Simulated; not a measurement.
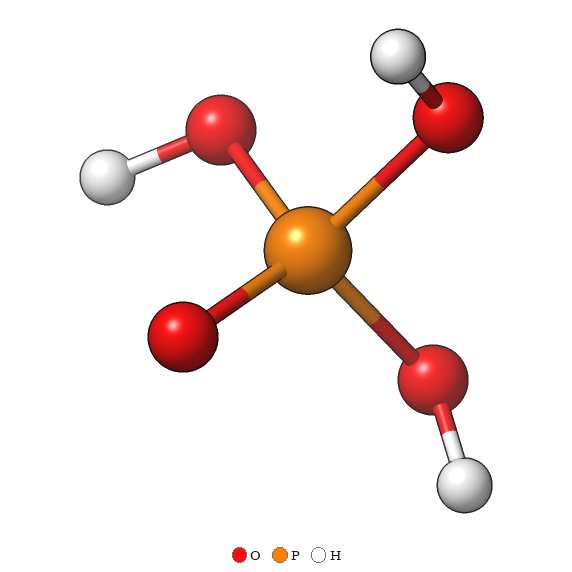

The structure as it stands in the input.

Input:

```yaml
crystal:
  periodic: [false, false, false]
  atoms:
    - {symbol: O, position_ang: [-1.271474, 0.446408, 0.873009]}
    - {symbol: P, position_ang: [-0.114792, 0.040003, 0.079093]}
    - {symbol: O, position_ang: [1.241288, -0.151630, 0.874098]}
    - {symbol: O, position_ang: [0.314165, 1.029740, -1.080333]}
    - {symbol: O, position_ang: [-0.249404, -1.338025, -0.689444]}
    - {symbol: H, position_ang: [1.312585, 0.470026, 1.605805]}
    - {symbol: H, position_ang: [-0.448695, 1.470989, -1.467995]}
    - {symbol: H, position_ang: [-0.783673, -1.967512, -0.194233]}
basis:
  gaussian: {orbitals: def2-SVP}
hamiltonian: {xc: {name: r2SCAN}, dispersion: d4}
md: {timestep: 1 fs, n_steps: 30, ensemble: nve, temperature: 1500, initial_velocities: maxwell_boltzmann, seed: 489}
```

It was started with:

```sh
dft run in.yaml --threads 2 --pin off --events-out ev --progress --plain --max-ram 32768MiB --backend cpu
```

Result (its end):

```
mean field -17513.76502394 eV, -643.6189933737 hartree, gradient 7.3e-6 eV, S^2 0.000000; 1 other end points of the search recorded, 0 dependent functions left out
the calculation of the forces begins
reference -17513.76503046 eV, -643.6189936132 hartree; 25, 25 occupied and 64, 64 virtual orbitals, 953 factors
md step    30: t =    30.00 fs  T =   772.9 K  F+E_penalty+E_count = -17513.80259331 eV  E_kin = 0.599428 eV  conserved = -17513.20316543 eV  (28 SCF iters, 3 dispersion substeps)
Total energy: -17513.80259983 eV, -643.6203742619 hartree
Atom 0 at    -1.228658     0.446068     1.095479 Å, force     0.657881    -0.452710    -2.262943 eV/Å
Atom 1 at    -0.160861     0.082901     0.083244 Å, force    -1.447825     0.714352     2.006851 eV/Å
Atom 2 at     1.171885    -0.083884     0.908479 Å, force     1.691400    -0.604609     1.488746 eV/Å
Atom 3 at     0.330530     0.914849    -1.175835 Å, force    -0.155234     0.539523    -0.848841 eV/Å
Atom 4 at    -0.212322    -1.239536    -0.842474 Å, force    -0.898617    -1.978269     0.456593 eV/Å
Atom 5 at     0.962711    -0.248646     1.854330 Å, force     0.156796     0.323371    -0.678046 eV/Å
Atom 6 at     0.449005     0.168122    -1.817504 Å, force     0.054696     1.204187     0.077190 eV/Å
Atom 7 at    -0.342209    -2.073657    -0.352847 Å, force    -0.059099     0.254157    -0.239549 eV/Å
Dipole moment:     0.280372    -0.714059    -0.077623 e Å
```

The calculation finished and met its thresholds.

Timing: the run behind this (8 atoms in its input) took 85 s on 2 threads (processor not recorded). The program was a development build.
